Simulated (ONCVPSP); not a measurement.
# An ONCV potential for nickel, from input to tests

Do these settings give a usable potential? It is generated, then checked for transferability, scattering, ghosts and hardness.

The numbers are computed with ONCVPSP 4.0.1 (PBE, scalar-relativistic, spin-unpolarised reference atom).

## (1) Settings

The settings as typed:

```
element                 : nickel (Ni, Z = 28)
type                    : optimised norm-conserving Vanderbilt (ONCV)
frozen core             : [Ne]
valence charge          : 18
reference configuration : 3s2 3p6 3d8 4s2
partial waves           : 3s+4s: rc 1.10 bohr, ncon 4, nbas 9, qcut 8.2 1/bohr, 2 projectors; 3p: rc 1.20 bohr, ncon 5, nbas 9, qcut 14 1/bohr, 2 projectors, debl 2.6 Ha; 3d: rc 1.00 bohr, ncon 3, nbas 8, qcut 13.3 1/bohr, local
local potential         : the d channel
core correction         : not asked for
```

The nodes and maxima of the atom's own shells, from an earlier all-electron run, set the scale for the radii.

All-electron outer shells of the reference configuration (PBE, scalar-relativistic, ld1.x):

| shell | level (eV) | outermost node (bohr) | outermost maximum (bohr) |
| --- | --- | --- | --- |
| 2p | -844.68 | – | 0.16 |
| 3s | -111.06 | 0.30 | 0.64 |
| 3p | -71.39 | 0.27 | 0.65 |
| 3d | -8.87 | – | 0.63 |
| 4s | -5.64 | 0.92 | 2.24 |
| 4p | -1.22 | 1.00 | 3.17 |

## (2) The generation run

File Ni.dat:

```
# ATOM AND REFERENCE CONFIGURATION
# atsym  z   nc   nv     iexc    psfile
  Ni 28.00    3    4        4      upf
#
#   n    l    f
    1    0    2.00
    2    0    2.00
    2    1    6.00
    3    0    2.00
    3    1    6.00
    3    2    8.00
    4    0    2.00
#
# PSEUDOPOTENTIAL AND OPTIMIZATION
# lmax
    2
#
#   l,   rc,      ep,       ncon, nbas, qcut
    0    1.10    0.00    4    9    8.20
    1    1.20    0.00    5    9   14.00
    2    1.00    0.00    3    8   13.30
#
# LOCAL POTENTIAL
# lloc, lpopt,  rc(5),   dvloc0
    2    5    1.00    0.00
#
# VANDERBILT-KLEINMAN-BYLANDER PROJECTORs
# l, nproj, debl
    0    2    1.00
    1    2    2.60
    2    0    2.00
#
# MODEL CORE CHARGE
# icmod, fcfact, rcfact
    0    0.00    0.00
#
# LOG DERIVATIVE ANALYSIS
# epsh1, epsh2, depsh
   -6.00    5.00    0.04
#
# OUTPUT GRID
# rlmax, drl
    6.00    0.01
#
# TEST CONFIGURATIONS
# ncnf
    4
# nvcnf
#   n    l    f
    4
    3    0    2.00
    3    1    6.00
    3    2    8.00
    4    0    1.00
#
    4
    3    0    2.00
    3    1    6.00
    3    2    8.00
    4    0    0.00
#
    4
    3    0    2.00
    3    1    6.00
    3    2    7.00
    4    0    0.00
#
    4
    3    0    2.00
    3    1    5.00
    3    2    8.00
    4    0    2.00
#
```

Command:

```sh
$ oncvpsp.x < Ni.dat > Ni.out
```

Output in Ni.out (without the consistency checks and plot data):

```text
ONCVPSP  (Optimized Norm-Conservinng Vanderbilt PSeudopotential)
scalar-relativistic version 4.0.1

#   n    l    f        energy (Ha)
    1    0    2.00    -3.0179302E+02
    2    0    2.00    -3.6081658E+01
    2    1    6.00    -3.1041524E+01
    3    0    2.00    -4.0813551E+00
    3    1    6.00    -2.6234603E+00
    3    2    8.00    -3.2611809E-01
    4    0    2.00    -2.0737762E-01

Reference configufation results
  iterations    31
  all-electron total energy (Ha)   -1.52053716D+03

Begin loop to  construct optimized pseudo wave functions
and semi-local pseudopoentials for all angular momenta

Calculating optimized projector #   1

 for l=   0

    Fraction of norm inside rc  0.897007
    Optimizing pswf for qcut=   8.20 a_B^-1,  ecut=  33.66 Ha
    Residual kinetic energy error=  5.75D-04 Ha

    Energy error per electron        Cutoff
         Ha          eV             Ha
         0.01000     0.27211       20.90
         0.00100     0.02721       31.13
         0.00010     0.00272      160.07
         0.00001     0.00027      206.32

Calculating optimized projector #   2

 for l=   0

    Fraction of norm inside rc  0.029163
    Optimizing pswf for qcut=   8.20 a_B^-1,  ecut=  33.66 Ha
    Residual kinetic energy error=  1.63D-04 Ha

    Energy error per electron        Cutoff
         Ha          eV             Ha
         0.01000     0.27211        8.59
         0.00100     0.02721       25.70
         0.00010     0.00272       36.08
         0.00001     0.00027      111.18

WARNING wellstate: negative energy specified for n= 4 l=  1
WARNING scattering state with energy  0.25000000
WARNING will be used for the first projector

   Wellstate for l =  1  n =  4
     eigenvalue =   0.2500
     asymptotic potential =   0.7500
     half-point radius =  3.1267

Calculating optimized projector #   1

 for l=   1

    Fraction of norm inside rc  0.901668
    Optimizing pswf for qcut=  13.99 a_B^-1,  ecut=  97.91 Ha
    Residual kinetic energy error=  4.87D-08 Ha

    Energy error per electron        Cutoff
         Ha          eV             Ha
         0.01000     0.27211       31.83
         0.00100     0.02721       39.67
         0.00010     0.00272       47.02
         0.00001     0.00027       73.05

Calculating optimized projector #   2

 for l=   1

    Fraction of norm inside rc  0.047722
    Optimizing pswf for qcut=  13.99 a_B^-1,  ecut=  97.91 Ha
    Residual kinetic energy error=  9.92D-09 Ha

    Energy error per electron        Cutoff
         Ha          eV             Ha
         0.01000     0.27211       24.26
         0.00100     0.02721       33.64
         0.00010     0.00272       41.44
         0.00001     0.00027       53.35

Calculating optimized projector #   1

 for l=   2

    Fraction of norm inside rc  0.603456
    Optimizing pswf for qcut=  13.29 a_B^-1,  ecut=  88.34 Ha
    Residual kinetic energy error=  6.13D-05 Ha

    Energy error per electron        Cutoff
         Ha          eV             Ha
         0.01000     0.27211       64.92
         0.00100     0.02721       76.16
         0.00010     0.00272       86.22
         0.00001     0.00027      268.49

Construct Vanderbilt / Kleinmman-Bylander projectors

B matrix Hermiticity error, ll=   0
   1   2    4.2453E-04

  Orthonormal projector coefficients -1.4302E+02  1.5228E+01

B matrix Hermiticity error, ll=   1
   1   2    3.4194E-04

  Orthonormal projector coefficients  1.0369E+01 -4.7624E+00

Pseudoatom total energy -169.165554

Diagnostic tests using Vanderbilt-Kleinman-Bylander pseudopotentials
  1 or more projectors used as specified by nproj input data

   l    rcore       rmatch      e in        delta e   norm test  slope test

   0   1.1027788   1.1362616  -4.0813551  -0.0000003   1.0001542   1.0001538
   0   1.1027788   1.1362616  -0.2073776   0.0000085   1.0000759   1.0000657

   1   1.2063078   1.2429339  -2.6234603  -0.0000124   1.0002327   1.0002414
   1   1.2063078   1.2429339   0.2500000   0.0000179   1.0002698   1.0002698

   2   1.0021223   1.0325489  -0.3261181  -0.0000536   0.9999795   0.9999064

 Testing for bound ghosts
   n   l    E NL Schr. Eq   E Basis Diag.   E Cutoff

       0                     -130.083869    287.67  WARNING - GHOST(-)
   1   0       -4.081355       -4.081327    287.67
   2   0       -0.207369        0.079367    287.67

   2   1       -2.623473       -2.623430    272.30

 Testing for highly-localized positive-energy ghosts
       l    <radius>/rc     E Basis Diag.   E Cutoff

Test configuration 0

   n   l     f        eae           eps        diff
   1   0  2.0000 -301.79302479
   2   0  2.0000  -36.08165790
   2   1  6.0000  -31.04152425
   3   0  2.0000   -4.08135507   -4.08135534   -2.75D-07
   3   1  6.0000   -2.62346029   -2.62347273   -1.24D-05
   3   2  8.0000   -0.32611809   -0.32617171   -5.36D-05
   4   0  2.0000   -0.20737762   -0.20736914    8.49D-06

    Total energies and differences
      AE_ref= -1.52053716D+03  AE_tst= -1.52053716D+03  dif=  0.00D+00
      PS_ref= -1.69165554D+02  PS_tst= -1.69165554D+02  dif=  0.00D+00
      PSP excitation error=  0.00D+00

Test configuration 1

   n   l     f        eae           eps        diff
   1   0  2.0000 -302.12970706
   2   0  2.0000  -36.41105929
   2   1  6.0000  -31.37153017
   3   0  2.0000   -4.41610021   -4.41571544    3.85D-04
   3   1  6.0000   -2.95872329   -2.95855048    1.73D-04
   3   2  8.0000   -0.65871516   -0.65887669   -1.62D-04
   4   0  1.0000   -0.48450941   -0.48443812    7.13D-05

    Total energies and differences
      AE_ref= -1.52053716D+03  AE_tst= -1.52019455D+03  dif=  3.43D-01
      PS_ref= -1.69165554D+02  PS_tst= -1.68822942D+02  dif=  3.43D-01
      PSP excitation error= -1.56D-06

Test configuration 2

   n   l     f        eae           eps        diff
   1   0  2.0000 -302.52322818
   2   0  2.0000  -36.79354193
   2   1  6.0000  -31.75492161
   3   0  2.0000   -4.80484065   -4.80406259    7.78D-04
   3   1  6.0000   -3.34774717   -3.34742972    3.17D-04
   3   2  8.0000   -1.04241554   -1.04280904   -3.93D-04

    Total energies and differences
      AE_ref= -1.52053716D+03  AE_tst= -1.51955692D+03  dif=  9.80D-01
      PS_ref= -1.69165554D+02  PS_tst= -1.68185381D+02  dif=  9.80D-01
      PSP excitation error=  6.91D-05

Test configuration 3

   n   l     f        eae           eps        diff
   1   0  2.0000 -303.27509033
   2   0  2.0000  -37.56643301
   2   1  6.0000  -32.52586860
   3   0  2.0000   -5.53382286   -5.53844606   -4.62D-03
   3   1  6.0000   -4.06840434   -4.07172874   -3.32D-03
   3   2  7.0000   -1.72953876   -1.73126181   -1.72D-03

    Total energies and differences
      AE_ref= -1.52053716D+03  AE_tst= -1.51818005D+03  dif=  2.36D+00
      PS_ref= -1.69165554D+02  PS_tst= -1.66807319D+02  dif=  2.36D+00
      PSP excitation error= -1.12D-03

Test configuration 4

   n   l     f        eae           eps        diff
   1   0  2.0000 -302.59436246
   2   0  2.0000  -36.77440340
   2   1  6.0000  -31.74610675
   3   0  2.0000   -4.71125229   -4.71765520   -6.40D-03
   3   1  5.0000   -3.24625706   -3.24882940   -2.57D-03
   3   2  8.0000   -0.91121179   -0.91443773   -3.23D-03
   4   0  2.0000   -0.55467192   -0.55469353   -2.16D-05

    Total energies and differences
      AE_ref= -1.52053716D+03  AE_tst= -1.51761471D+03  dif=  2.92D+00
      PS_ref= -1.69165554D+02  PS_tst= -1.66241061D+02  dif=  2.92D+00
      PSP excitation error= -2.04D-03
```

It took 3.8 s on 1 thread, shared host.

The projector energies used in the p channel were -2.623, 0.250 Ha; the program set a typed value aside.

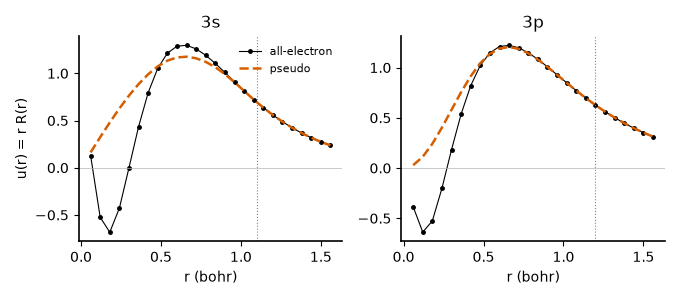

Bound waves of the atom and their pseudo partners (3s, 3p), with the matching radii dotted. The curves join 26 sampled radii, too few to resolve the innermost nodes.

## (3) Transferability, from the output's test configurations

The tests as a table, with energies relative to 3s2 3p6 3d8 4s2.

| valence configuration | charge | ΔE all-electron (eV) | error AE − PS (meV) |
| --- | --- | --- | --- |
| 3s2 3p6 3d8 4s1 | +1 | 9.323 | 0.0 |
| 3s2 3p6 3d8 4s0 | +2 | 26.674 | +1.9 |
| 3s2 3p6 3d7 4s0 | +3 | 64.140 | -30 |
| 3s2 3p5 3d8 4s2 | +1 | 79.524 | -56 |

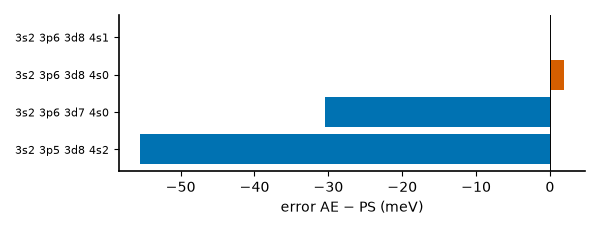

Error of the potential in each test configuration.

## (4) Does it scatter like the atom?

Taken from the files of the generation run. The phase is arctan(r·R′/R) of the radial function R, unwrapped, with energies in Ha. A pole is an energy at which the radial function vanishes at the test radius. The pseudo phase is shifted by a multiple of π to meet the all-electron one at the reference energy. Levels narrower than the energy grid can be missing from the poles. The last column is the largest difference on the grid between −0.5 and +0.5 Ha.

| channel | radius (bohr) | reference (Ha) | poles AE | poles PS | window around the reference with phases within 0.05 rad (Ha) | largest difference near zero (rad) |
| --- | --- | --- | --- | --- | --- | --- |
| s | 1.12 | -0.21 | -2.71 | -2.71 | below 4.0 | 0.000 |
| p | 1.22 | -2.62 | -1.67 | -1.67 | the whole range | 0.000 |
| d | 1.01 | -0.33 | 1.94 | 2.22 | -2.0 to 3.0 | 0.006 |

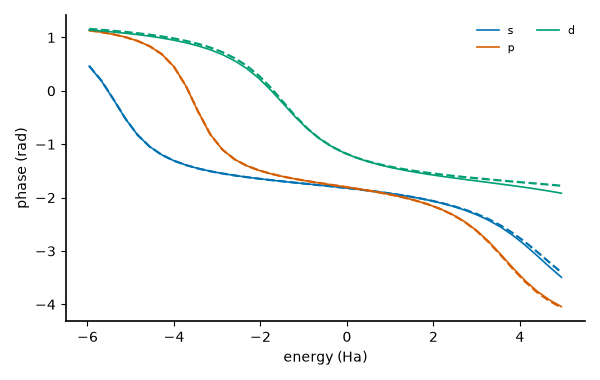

Phases by channel: all-electron solid, pseudo dashed.

## (5) Plane-wave cutoff and ghosts

From the same output: the cutoffs (Ha) at which the residual kinetic energy of the hardest occupied pseudo-wave falls to 1 and 0.1 mHa per electron are 76 Ha and 160 Ha.

The program's own ghost test: GHOST(-) flagged for s at -3539.8 eV; no localised positive-energy state flagged.

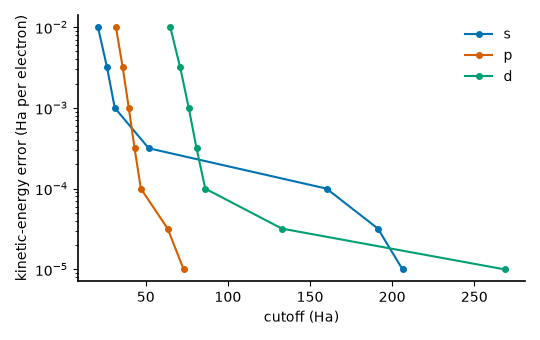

Convergence profile of the first projector's wave in each channel.

## (6) What came out

| quantity | value |
| --- | --- |
| cutoffs for 1 and 0.1 mHa per electron, occupied waves | 76 Ha and 160 Ha |
| bound ghosts | s at -3539.76 eV |
| GHOST(+) flags | none at low energy |
| largest test error (AE − PS) | -56 meV, for 3s2 3p5 3d8 4s2 |
| largest phase difference near zero energy, channels read | 0.006 rad |
| projector energies reset by the program | p: -2.623, 0.250 Ha |

**Reading.** A bound ghost (s) makes it unfit for use: electrons can fall into a state that the atom doesn't have. The worst unpolarised test, 3s2 3p5 3d8 4s2, is off by 56 meV on 79.5 eV; by total energies transferability rates as fair. That test lies far up in energy; among those under 40 eV, nearer to bonding, the largest error is 1.9 meV. The potential is very hard: the looser tolerance needs 76 Ha. At the looser tolerance the 3d wave is the slowest; 3p needs 40 Ha. Near zero energy the phases of the channels with partial waves agree within 0.006 rad.
